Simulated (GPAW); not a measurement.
# Screening of a field by 2H-WSTe monolayer, part 2 of 3

How does 2H-WSTe monolayer screen a perpendicular field?

GPAW 26.7.0; GPAW, PAW setups; layer in a repeated cell with vacuum, relaxation of atoms and in-plane cell (the session's first sound run).

So far, dipole along the normal (e·Å): step 2 (relaxing the atoms) -0.107; step 3 (the slab's potential) -0.0762; step 4 (In a field) -0.138.

## Step 5: Field on

Level of this step: GPAW, PAW setups; slab in vacuum (GPAW).

Contents of run.py:

```python
import json
import numpy as np
from ase import Atoms
from gpaw import GPAW, PW
from gpaw.external import ConstantElectricField

slab = Atoms(
    ['Te', 'W', 'S'],
    positions=[
        [0.00000, 1.94113, 8.00000],
        [0.00000, 0.00000, 9.90808],
        [0.00000, 1.94113, 11.39144]],
    cell=[[3.36215, 0.0, 0.0], [-1.68107, 2.91171, 0.0], [0.0, 0.0, 19.3914]],
    pbc=[True, True, False])

slab.calc = GPAW(mode=PW(400), xc='PBE', kpts={'size': (9, 9, 1), 'gamma': True},
                 occupations={'name': 'fermi-dirac', 'width': 0.05}, nbands='160%',
                 convergence={'density': 1e-05}, maxiter=200,
                 poissonsolver={'dipolelayer': 'xy'},
                 external=ConstantElectricField(-0.1, [0, 0, 1]),
                 symmetry={'tolerance': 1e-3}, txt='slab.txt')
result = {}
energy = slab.get_potential_energy()
fermi = slab.calc.get_fermi_level()
v = slab.calc.get_electrostatic_potential().mean((0, 1)) - fermi
n = slab.calc.get_pseudo_density().mean((0, 1))
L = slab.cell[2, 2]
z = np.arange(len(v)) * L / len(v)
low, high = slab.positions[:, 2].min(), slab.positions[:, 2].max()
below, above = np.interp([low - 5.8, high + 5.8], z, v)
slopes = [np.interp(x, z, np.gradient(v, z)) for x in (low - 5.8, high + 5.8)]
eps = np.array([[slab.calc.get_eigenvalues(k, s) for k in range(len(slab.calc.get_ibz_k_points()))]
                for s in range(slab.calc.get_number_of_spins())]) - fermi
top, bottom = eps[eps < 0].max(), eps[eps > 0].min()
dipole = slab.get_dipole_moment()[2]
print(f'energy {energy:.4f} eV, Fermi level {fermi:.4f} eV, dipole {dipole:.5f} e A')
print(f'potential 5.8 A off the faces, from the Fermi level: lower {below:.4f} eV, upper {above:.4f} eV')
print(f'slope of the potential there: lower {slopes[0]:.5f}, upper {slopes[1]:.5f} eV/A')
print(f'nearest levels on the mesh: {top:.4f} and {bottom:.4f} eV')
print('magnetic moment', round(slab.get_magnetic_moment(), 3))
result.update(energy=energy, fermi=fermi, dipole=dipole, below=below, above=above, slopes=slopes, edges=[top, bottom],
              z=z.tolist(), v=v.tolist(), n=n.tolist(), positions=slab.positions.tolist(),
              forces=slab.get_forces(apply_constraint=False).tolist(), moments=slab.get_magnetic_moments().tolist())
json.dump(result, open('result.json', 'w'))
```

Run with:

```bash
> OMP_NUM_THREADS=1 OPENBLAS_NUM_THREADS=1 python run.py
```

Log:

```text
energy -20.0069 eV, Fermi level 0.1523 eV, dipole -0.10675 e A
potential 5.8 A off the faces, from the Fermi level: lower 3.4043 eV, upper 5.3774 eV
slope of the potential there: lower 0.00003, upper -0.00003 eV/A
nearest levels on the mesh: -0.6158 and 0.6420 eV
magnetic moment 0.0
```

It took 28 s on 1 thread of AMD EPYC 9R14 (Zen 4), shared host; peak memory 0.26 GiB.

This step gave:

```
dipole along the normal                                         : -0.1067 e·Å
levels nearest the Fermi level on the mesh                      : -0.6158, 0.6420 eV from the Fermi level
potential below the slab, the applied field's own ramp left out : 3.404 eV from the Fermi level
potential above the slab, the applied field's own ramp left out : 5.377 eV from the Fermi level
```

The electrostatic potential energy of an electron (without an applied field's), less the Fermi level, planar mean by z:

```
z (Å)  electrostatic potential energy of an electron (without an applied field's), less the Fermi level, planar mean (eV)
    0                                                                                                                4.39
    1                                                                                                                3.40
    2                                                                                                                3.40
    3                                                                                                                3.40
    4                                                                                                                3.40
    5                                                                                                                3.39
    6                                                                                                                3.15
    7                                                                                                              -0.860
    8                                                                                                               -24.3
    9                                                                                                               -5.35
   10                                                                                                               -20.8
   11                                                                                                               -9.67
   12                                                                                                               -1.32
   13                                                                                                                5.07
   14                                                                                                                5.36
   15                                                                                                                5.38
   16                                                                                                                5.38
   17                                                                                                                5.38
   18                                                                                                                5.38
   19                                                                                                                5.32
```

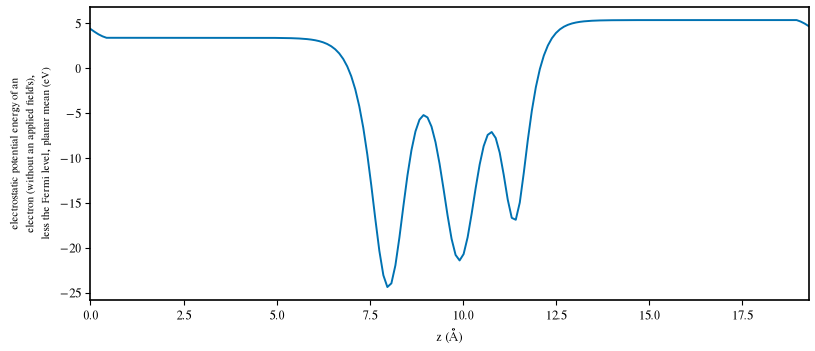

Electrostatic potential energy of an electron (without an applied field's), less the Fermi level, planar mean, plotted against z.

The dipole is now -0.107 e Å, against -0.076 in the run without a field.

## Step 6: Field on

Changes to run.py since step 5:

```diff
@@ -19,3 +19,3 @@
                  poissonsolver={'dipolelayer': 'xy'},
-                 external=ConstantElectricField(-0.1, [0, 0, 1]),
+                 external=ConstantElectricField(-0.05, [0, 0, 1]),
                  symmetry={'tolerance': 1e-3}, txt='slab.txt')
```

Log:

```text
energy -20.0020 eV, Fermi level 0.1481 eV, dipole -0.09134 e A
potential 5.8 A off the faces, from the Fermi level: lower 3.5537 eV, upper 5.2421 eV
slope of the potential there: lower 0.00003, upper -0.00004 eV/A
nearest levels on the mesh: -0.6119 and 0.6397 eV
magnetic moment 0.0
```

Wall time 28 s (1 thread); peak memory 0.26 GiB.

Table of electrostatic potential energy of an electron (without an applied field's), less the Fermi level, planar mean by z:

```
z (Å)  electrostatic potential energy of an electron (without an applied field's), less the Fermi level, planar mean (eV)
    0                                                                                                                4.40
    1                                                                                                                3.55
    2                                                                                                                3.55
    3                                                                                                                3.55
    4                                                                                                                3.55
    5                                                                                                                3.54
    6                                                                                                                3.30
    7                                                                                                              -0.737
    8                                                                                                               -24.2
    9                                                                                                               -5.32
   10                                                                                                               -20.8
   11                                                                                                               -9.73
   12                                                                                                               -1.43
   13                                                                                                                4.94
   14                                                                                                                5.23
   15                                                                                                                5.24
   16                                                                                                                5.24
   17                                                                                                                5.24
   18                                                                                                                5.24
   19                                                                                                                5.19
```

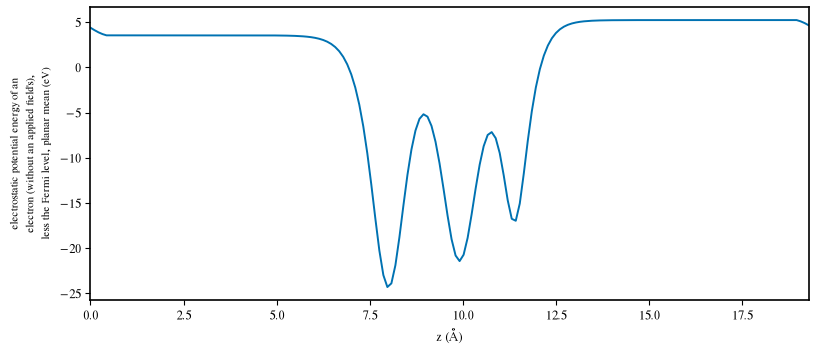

Electrostatic potential energy of an electron (without an applied field's), less the Fermi level, planar mean against z.

## Step 7: In a field

Changes to run.py since step 6:

```diff
@@ -19,3 +19,3 @@
                  poissonsolver={'dipolelayer': 'xy'},
-                 external=ConstantElectricField(-0.05, [0, 0, 1]),
+                 external=ConstantElectricField(0.05, [0, 0, 1]),
                  symmetry={'tolerance': 1e-3}, txt='slab.txt')
```

Log:

```text
energy -19.9944 eV, Fermi level 0.1389 eV, dipole -0.06052 e A
potential 5.8 A off the faces, from the Fermi level: lower 3.8538 eV, upper 4.9725 eV
slope of the potential there: lower 0.00002, upper -0.00004 eV/A
nearest levels on the mesh: -0.6043 and 0.6351 eV
magnetic moment 0.0
```

Elapsed: 28 s, on 1 thread; peak memory 0.26 GiB.

Electrostatic potential energy of an electron (without an applied field's), less the Fermi level, planar mean against z:

```
z (Å)  electrostatic potential energy of an electron (without an applied field's), less the Fermi level, planar mean (eV)
    0                                                                                                                4.41
    1                                                                                                                3.85
    2                                                                                                                3.85
    3                                                                                                                3.85
    4                                                                                                                3.85
    5                                                                                                                3.84
    6                                                                                                                3.59
    7                                                                                                              -0.490
    8                                                                                                               -24.0
    9                                                                                                               -5.26
   10                                                                                                               -20.9
   11                                                                                                               -9.86
   12                                                                                                               -1.64
   13                                                                                                                4.68
   14                                                                                                                4.96
   15                                                                                                                4.97
   16                                                                                                                4.97
   17                                                                                                                4.97
   18                                                                                                                4.97
   19                                                                                                                4.94
```

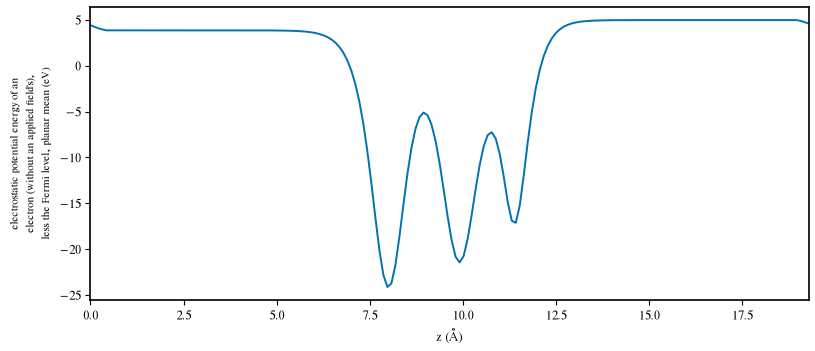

Electrostatic potential energy of an electron (without an applied field's), less the Fermi level, planar mean against z.

## Step 8: In a field

Changes to run.py since step 7:

```diff
@@ -19,3 +19,3 @@
                  poissonsolver={'dipolelayer': 'xy'},
-                 external=ConstantElectricField(0.05, [0, 0, 1]),
+                 external=ConstantElectricField(0.1, [0, 0, 1]),
                  symmetry={'tolerance': 1e-3}, txt='slab.txt')
```

Log:

```text
energy -19.9917 eV, Fermi level 0.1339 eV, dipole -0.04510 e A
potential 5.8 A off the faces, from the Fermi level: lower 4.0045 eV, upper 4.8382 eV
slope of the potential there: lower 0.00002, upper -0.00004 eV/A
nearest levels on the mesh: -0.6004 and 0.6329 eV
magnetic moment 0.0
```

Wall time 28 s (1 thread); peak memory 0.25 GiB.

The dipole is now -0.0451 e Å, against -0.076 in the run without a field.

## Step 9: In a field

Changes to run.py since step 8:

```diff
@@ -19,3 +19,3 @@
                  poissonsolver={'dipolelayer': 'xy'},
-                 external=ConstantElectricField(0.1, [0, 0, 1]),
+                 external=ConstantElectricField(0.2, [0, 0, 1]),
                  symmetry={'tolerance': 1e-3}, txt='slab.txt')
```

Log:

```text
energy -19.9888 eV, Fermi level 0.1232 eV, dipole -0.01423 e A
potential 5.8 A off the faces, from the Fermi level: lower 4.3074 eV, upper 4.5705 eV
slope of the potential there: lower 0.00001, upper -0.00004 eV/A
nearest levels on the mesh: -0.5927 and 0.6286 eV
magnetic moment 0.0
```

Wall time 29 s (1 thread); peak memory 0.26 GiB.

The electrostatic potential energy of an electron (without an applied field's), less the Fermi level, planar mean by z:

```
z (Å)  electrostatic potential energy of an electron (without an applied field's), less the Fermi level, planar mean (eV)
    0                                                                                                                4.44
    1                                                                                                                4.31
    2                                                                                                                4.31
    3                                                                                                                4.31
    4                                                                                                                4.31
    5                                                                                                                4.29
    6                                                                                                                4.03
    7                                                                                                              -0.120
    8                                                                                                               -23.8
    9                                                                                                               -5.17
   10                                                                                                               -20.9
   11                                                                                                               -10.1
   12                                                                                                               -1.97
   13                                                                                                                4.29
   14                                                                                                                4.56
   15                                                                                                                4.57
   16                                                                                                                4.57
   17                                                                                                                4.57
   18                                                                                                                4.57
   19                                                                                                                4.56
```

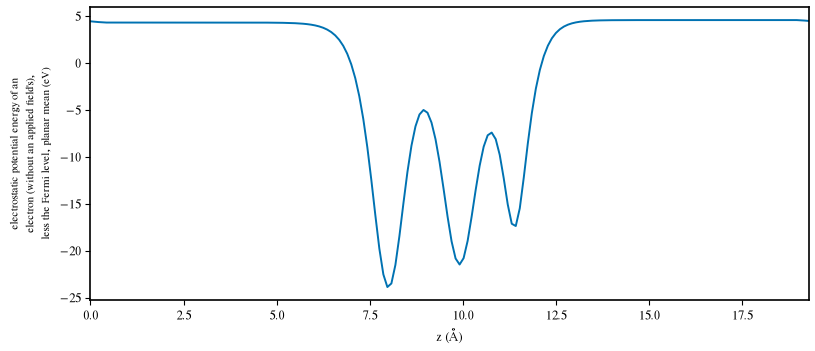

Electrostatic potential energy of an electron (without an applied field's), less the Fermi level, planar mean, plotted against z.

The dipole is now -0.0142 e Å, against -0.076 in the run without a field.

## Step 10: Field on

Changes to run.py since step 9:

```diff
@@ -19,3 +19,3 @@
                  poissonsolver={'dipolelayer': 'xy'},
-                 external=ConstantElectricField(0.2, [0, 0, 1]),
+                 external=ConstantElectricField(0.3, [0, 0, 1]),
                  symmetry={'tolerance': 1e-3}, txt='slab.txt')
```

Log:

```text
energy -19.9889 eV, Fermi level 0.1113 eV, dipole 0.01668 e A
potential 5.8 A off the faces, from the Fermi level: lower 4.6124 eV, upper 4.3041 eV
slope of the potential there: lower -0.00000, upper -0.00004 eV/A
nearest levels on the mesh: -0.5849 and 0.6244 eV
magnetic moment 0.0
```

Elapsed: 29 s, on 1 thread; peak memory 0.26 GiB.

(Part 2 of 3 ends here.)

[Logs are printed without paths, hosts, clocks, repeated set-up lines and the standing remarks that a program may print on its own settings, such as how far it seeks lower states.]

[Hosts, paths, dates, database ids (printed as entryN), source tags and the programs' standing remarks are cut or masked in the printed files.]
